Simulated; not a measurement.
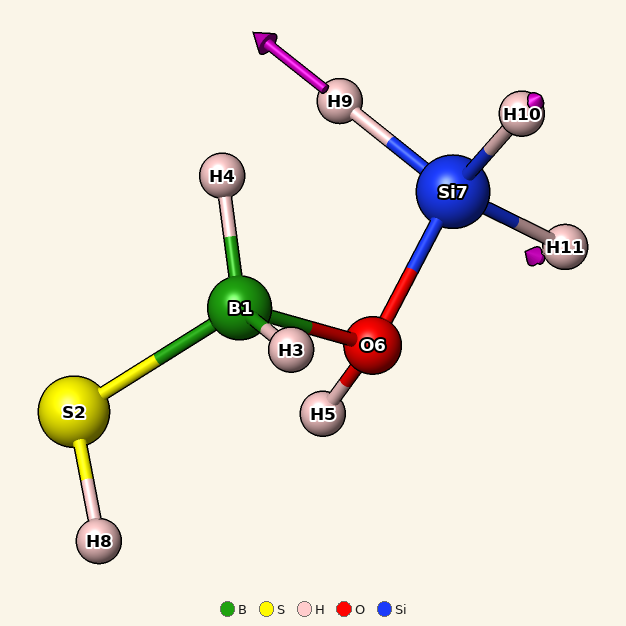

The arrows show one normal mode. Harmonic vibrations computed with RKS PBE0-D4/def2-TZVP at a stationary point of the same level.

Describe the motion.

Mostly Si–H stretching.

Estimate its harmonic wavenumber.

2273 cm⁻¹; it is mode 22 of 27 counted from the lowest.

Run time: the PBE0-D4/def2-TZVP vibrational analysis behind this (11 atoms in its input) took 2.6 min (wall time) on 3 threads of Intel Xeon at 2.3 GHz. The host was shared, and the program was a development build.
